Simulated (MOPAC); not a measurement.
**PM7- run of Si2H4BrClO (SMILES O[Si]([SiH3])(Cl)Br)**

Aim: the adiabatic ionisation energy of Si2H4BrClO at PM7-, from 2 runs. 

Program for the calculation: MOPAC 23.2.5.

9 further runs of the same task are left out: 9 set aside as unsound or not needed.

### 1 The structure to begin with

The species is Si2H4BrClO (9 atoms), meant as a singlet with charge 0. SMILES: `O[Si]([SiH3])(Cl)Br`. All atoms were displaced at random from a relaxed shape. The run starts from this shape.

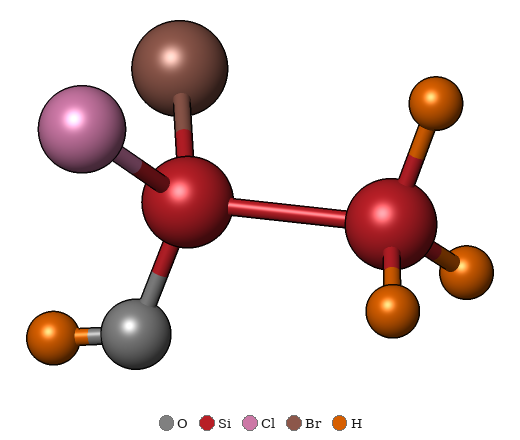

The structure, seen from a chosen angle (oxygen grey, silicon red, chlorine pink, bromine brown, hydrogen orange).

### 2 A geometry optimisation at PM7-

File calc.mop:

```
PM7- BONDS SINGLET EF DISP MULLIK GNORM=0.01 CYCLES=300 AUX(PRECISION=6) T=10M THREADS=1
BrClH4OSi2

O     -1.880301 1    -0.444129 1     0.146797 1
Si    -0.525334 1     0.358711 1     0.517709 1
Si     1.243715 1    -0.474131 1    -0.794930 1
Cl    -0.065491 1     0.133710 1     2.532085 1
Br    -0.759893 1     2.543441 1     0.170501 1
H     -2.685309 1    -0.197883 1     0.609940 1
H      2.465242 1     0.261546 1    -0.436258 1
H      1.394444 1    -1.917766 1    -0.518490 1
H      0.910932 1    -0.251810 1    -2.245720 1
```

Command:

```
$ mopac calc.mop
```

calc.out:

```text
MOPAC v23.2.5
PM7- CALCULATION RESULTS
[...]
 *  GNORM      - EXIT WHEN GRADIENT NORM DROPS BELOW 0.010
[...]
           Empirical Formula: H4 O Si2 Cl Br  =     9 atoms
      MOLECULAR POINT GROUP   :   C1
[...]
 CYCLE:     1 TIME:   0.008 TIME LEFT: 10.00M  GRAD.:    65.211 HEAT: -128.5997
[...]
 CYCLE:    40 TIME:   0.004 TIME LEFT: 10.00M  GRAD.:     0.008 HEAT: -134.5029
[...]
     SCF FIELD WAS ACHIEVED
[...]
                              SUM =       -134.50286 KCAL/MOL = FINAL HEAT OF FORMATION
          TOTAL ENERGY            =      -1045.00510 EV
          ELECTRONIC ENERGY       =      -3036.85552 EV
          CORE-CORE REPULSION     =       1991.85042 EV
          COSMO AREA              =        157.50 SQUARE ANGSTROMS
          COSMO VOLUME            =        158.46 CUBIC ANGSTROMS
          GRADIENT NORM           =          0.00778          =       0.00259 PER ATOM
          IONIZATION POTENTIAL    =         10.449922 EV
          HOMO LUMO ENERGIES (EV) =        -10.450 -0.934
          NO. OF FILLED LEVELS    =         16
          MOLECULAR WEIGHT        =        191.5590         POINT GROUP:  C1
[...]
                             CARTESIAN COORDINATES
   1    O       -1.847370519    -0.410404252     0.157966747
   2   Si       -0.525505173     0.363444947     0.517750240
   3   Si        1.144190651    -0.412479789    -0.703175447
   4   Cl       -0.009921311     0.087618978     2.459270504
   5   Br       -0.732351464     2.518314687     0.138712185
   6    H       -2.731699294    -0.327248465     0.544735399
   7    H        2.378415966     0.297490781    -0.355335987
   8    H        1.358465022    -1.840443567    -0.459555280
   9    H        0.900393816    -0.223430975    -2.134549266
           Empirical Formula: H4 O Si2 Cl Br  =     9 atoms
      MOLECULAR POINT GROUP   :   C1
[...]
              NET ATOMIC CHARGES AND DIPOLE CONTRIBUTIONS
  ATOM NO.   TYPE          CHARGE      No. of ELECS.   s-Pop       p-Pop       d-Pop
    1          O          -0.626882        6.6269     1.68309     4.94379
    2         Si           0.310724        3.6893     0.80143     2.57572     0.31212
    3         Si           0.028591        3.9714     0.90929     2.96406     0.09806
    4         Cl          -0.161613        7.1616     1.97986     5.17764     0.00412
    5         Br          -0.087476        7.0875     1.90132     5.18384     0.00231
    6          H           0.396660        0.6033     0.60334
    7          H           0.044116        0.9559     0.95588
    8          H           0.049393        0.9506     0.95061
    9          H           0.046487        0.9535     0.95351
 DIPOLE           X         Y         Z       TOTAL
 POINT-CHG.     1.074    -0.452    -1.390     1.813
 HYBRID        -1.734     0.010     0.724     1.879
 SUM           -0.661    -0.442    -0.666     1.037
[...]
 * JOB ENDED NORMALLY *
[...]
```

It took 0.18 s on 1 thread of Intel Xeon 6975P-C (Granite Rapids), shared host.

The path in brief:

| step | energy from the first frame kept (eV) | largest force (eV/Å) |
| --- | --- | --- |
| 0 | 0.0000 | 1.6254 |
| 2 | -0.1972 | 0.8005 |
| 4 | -0.2273 | 0.3472 |
| 6 | -0.2418 | 0.1563 |
| 8 | -0.2492 | 0.1610 |
| 10 | -0.2541 | 0.0528 |
| 12 | -0.2553 | 0.0459 |
| 14 | -0.2555 | 0.0177 |
| 16 | -0.2557 | 0.0253 |
| 18 | -0.2558 | 0.0123 |
| 20 | -0.2559 | 0.0143 |
| 22 | -0.2560 | 0.0080 |
| 24 | -0.2560 | 0.0066 |
| 26 | -0.2560 | 0.0020 |
| 28 | -0.2560 | 0.0027 |
| 30 | -0.2560 | 0.0010 |
| 32 | -0.2560 | 0.0013 |
| 34 | -0.2560 | 0.0018 |
| 36 | -0.2560 | 0.0009 |
| 38 | -0.2560 | 0.0007 |
| 39 | -0.2560 | 0.0002 |

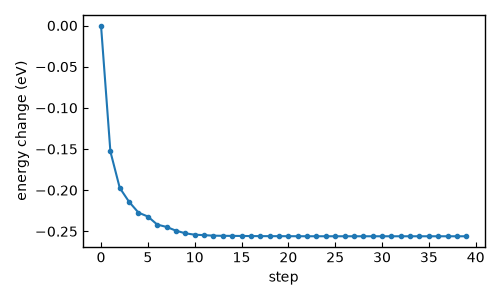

Energy along the run.

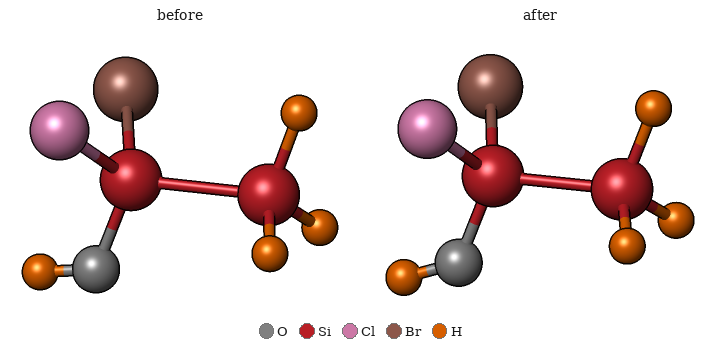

Before and after, at one scale.

After the run. Bond lengths: O1–Si2 1.573 Å, Si2–Si3 2.209 Å, Si2–Cl4 2.028 Å, Si2–Br5 2.198 Å, O1–H6 0.969 Å, Si3–H7 1.466 Å, Si3–H8 1.464 Å, Si3–H9 1.464 Å. Some angles: O1–Si2–Si3 109.6°, O1–Si2–Cl4 111.4°, O1–Si2–Br5 111.3°, Si3–Si2–Cl4 106.8°, Si3–Si2–Br5 108.7°, Cl4–Si2–Br5 108.8°, Si2–O1–H6 129.3°, Si2–Si3–H7 109.6°, Si2–Si3–H8 111.2°, Si2–Si3–H9 111.7°.

### 3 The doublet cation: a structure relaxation at PM7-

File brclh4osi2.mop:

```
CHARGE=1 GNORM=0.05 DISP UHF CYCLES=300 PM7- AUX(PRECISION=9) THREADS=1
BrClH4OSi2, PM7-

O     -1.847371 +1    -0.410404 +1     0.157967 +1
Si    -0.525505 +1     0.363445 +1     0.517750 +1
Si     1.144191 +1    -0.412480 +1    -0.703175 +1
Cl    -0.009921 +1     0.087619 +1     2.459271 +1
Br    -0.732351 +1     2.518315 +1     0.138712 +1
H     -2.731699 +1    -0.327248 +1     0.544735 +1
H      2.378416 +1     0.297491 +1    -0.355336 +1
H      1.358465 +1    -1.840444 +1    -0.459555 +1
H      0.900394 +1    -0.223431 +1    -2.134549 +1
```

Command:

```
$ mopac brclh4osi2.mop
```

brclh4osi2.out:

```text
MOPAC v23.2.5
PM7- CALCULATION RESULTS
[...]
 *  GNORM      - EXIT WHEN GRADIENT NORM DROPS BELOW 0.050
[...]
           Empirical Formula: H4 O Si2 Cl Br  =     9 atoms
      MOLECULAR POINT GROUP   :   C1
[...]
 CYCLE:     1 TIME:   0.121 TIME LEFT:  2.00D  GRAD.:    50.558 HEAT:  97.32016
[...]
 CYCLE:    91 TIME:   0.004 TIME LEFT:  2.00D  GRAD.:     0.034 HEAT:  88.68006
[...]
     SCF FIELD WAS ACHIEVED
[...]
                              SUM =         88.68006 KCAL/MOL = FINAL HEAT OF FORMATION
          TOTAL ENERGY            =      -1035.33216 EV
          ELECTRONIC ENERGY       =      -3037.77984 EV
          CORE-CORE REPULSION     =       2002.44768 EV
          COSMO AREA              =        156.61 SQUARE ANGSTROMS
          COSMO VOLUME            =        158.02 CUBIC ANGSTROMS
          GRADIENT NORM           =          0.03399          =       0.01133 PER ATOM
          IONIZATION POTENTIAL    =         14.508992 EV
          ALPHA SOMO LUMO (EV)    =        -14.509 -6.310
          BETA  SOMO LUMO (EV)    =        -15.321 -8.625
          NO. OF ALPHA ELECTRONS  =         16
          NO. OF BETA  ELECTRONS  =         15
          MOLECULAR WEIGHT        =        191.5590         POINT GROUP:  C1
[...]
                             CARTESIAN COORDINATES
   1    O       -1.961678161    -0.317703124     0.257570541
   2   Si       -0.717728186     0.402080438     0.698682728
   3   Si        1.150988535    -0.230120417    -0.711872787
   4   Cl        0.062713957    -0.000847815     2.461199287
   5   Br       -0.582867529     2.408348425    -0.016228955
   6    H       -2.740318039    -0.963485739     0.396181317
   7    H        2.362083496     0.387531273    -0.173247086
   8    H        1.046619296    -1.672574333    -0.456159888
   9    H        0.909675206     0.122780539    -2.109382110
           Empirical Formula: H4 O Si2 Cl Br  =     9 atoms
      MOLECULAR POINT GROUP   :   C1
[...]
              NET ATOMIC CHARGES AND DIPOLE CONTRIBUTIONS
  ATOM NO.   TYPE          CHARGE      No. of ELECS.   s-Pop       p-Pop       d-Pop
    1          O          -0.619592        6.6196     1.62184     4.99775
    2         Si           0.315325        3.6847     0.74621     2.57595     0.36251
    3         Si           0.193696        3.8063     0.97741     2.72984     0.09906
    4         Cl           0.057707        6.9423     1.97845     4.95965     0.00420
    5         Br           0.315166        6.6848     1.87184     4.80978     0.00321
    6          H           0.478742        0.5213     0.52126
    7          H           0.081366        0.9186     0.91863
    8          H           0.095444        0.9046     0.90456
    9          H           0.082147        0.9179     0.91785
 DIPOLE           X         Y         Z       TOTAL
 POINT-CHG.     1.971    -2.561    -2.101     3.855
 HYBRID        -1.845    -0.421     0.499     1.957
 SUM            0.127    -2.982    -1.603     3.388
[...]
                    (S**2)  =    0.757864
[...]
 * JOB ENDED NORMALLY *
[...]
```

Run time: 0.66 s. Hardware: 1 thread of Intel Xeon 6975P-C (Granite Rapids), shared host.

The path in brief:

| step | energy from the first frame kept (eV) | largest force (eV/Å) |
| --- | --- | --- |
| 0 | 0.0000 | 1.5781 |
| 4 | -0.1187 | 0.4417 |
| 8 | -0.1998 | 0.5575 |
| 12 | -0.2954 | 0.7325 |
| 16 | -0.3457 | 0.1813 |
| 20 | -0.3587 | 0.3498 |
| 24 | -0.3700 | 0.1525 |
| 28 | -0.3714 | 0.0344 |
| 32 | -0.3725 | 0.1177 |
| 36 | -0.3731 | 0.0239 |
| 40 | -0.3736 | 0.0288 |
| 44 | -0.3738 | 0.0136 |
| 48 | -0.3740 | 0.0156 |
| 52 | -0.3742 | 0.0214 |
| 56 | -0.3744 | 0.0377 |
| 60 | -0.3745 | 0.0214 |
| 64 | -0.3746 | 0.0090 |
| 68 | -0.3746 | 0.0057 |
| 72 | -0.3746 | 0.0078 |
| 76 | -0.3747 | 0.0069 |
| 80 | -0.3747 | 0.0022 |
| 84 | -0.3745 | 0.0279 |
| 88 | -0.3747 | 0.0350 |
| 90 | -0.3747 | 0.0008 |

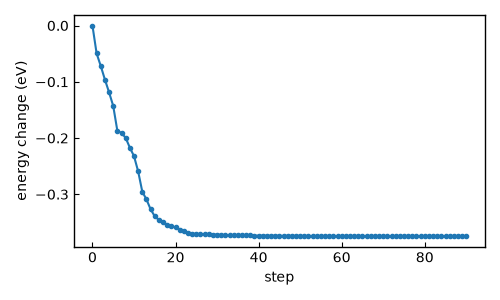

Energy along the run.

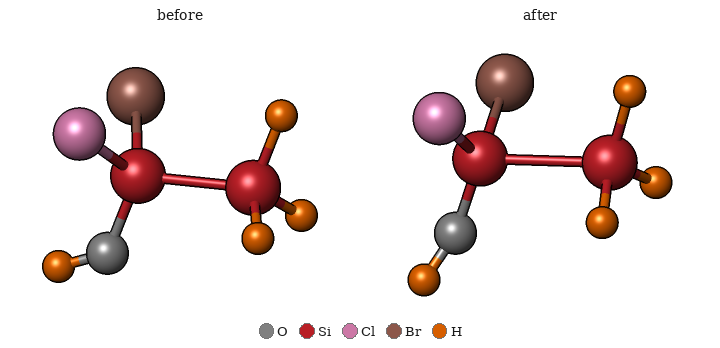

Before and after, at one scale.

After the run. Bond lengths: O1–Si2 1.503 Å, Si2–Si3 2.425 Å, Si2–Cl4 1.969 Å, Si2–Br5 2.134 Å, O1–H6 1.021 Å, Si3–H7 1.462 Å, Si3–H8 1.469 Å, Si3–H9 1.461 Å. Some angles: O1–Si2–Si3 110.0°, O1–Si2–Cl4 119.5°, O1–Si2–Br5 113.8°, Si3–Si2–Cl4 99.3°, Si3–Si2–Br5 90.1°, Cl4–Si2–Br5 117.8°, Si2–O1–H6 153.4°, Si2–Si3–H7 108.3°, Si2–Si3–H8 95.7°, Si2–Si3–H9 111.5°.

### 4 Results

Level: PM7-.

| quantity | value |
| --- | --- |
| run 1, PM7-: total energy at the end | -38.40323 Eh |
| run 1, PM7-: dipole moment | 1.04 D |
| run 1, PM7-: HOMO energy | -10.45 eV |
| run 1, PM7-: LUMO energy | -0.93 eV |
| run 1, PM7-: HOMO–LUMO gap | 9.52 eV |
| run 1, PM7-: heat of formation | -134.5 kcal/mol |
| doublet cation: total energy at the end | -38.04776 Eh |
| doublet cation: HOMO energy (over α and β) | -14.51 eV |
| doublet cation: LUMO energy (over α and β) | -8.62 eV |
| doublet cation: heat of formation | 88.7 kcal/mol |
| doublet cation: ⟨S²⟩ | 0.758 |
| adiabatic ionisation energy (to the doublet cation, no zero-point term) | 9.678 eV |

**Reading.** The adiabatic ionisation energy (to the doublet cation, no zero-point term) is 9.68 eV (934 kJ/mol). The optimisation (run 1, PM7-) took 39 steps and changed the energy by -0.256 eV. The optimisation (doublet cation) took 90 steps and changed the energy by -0.375 eV.
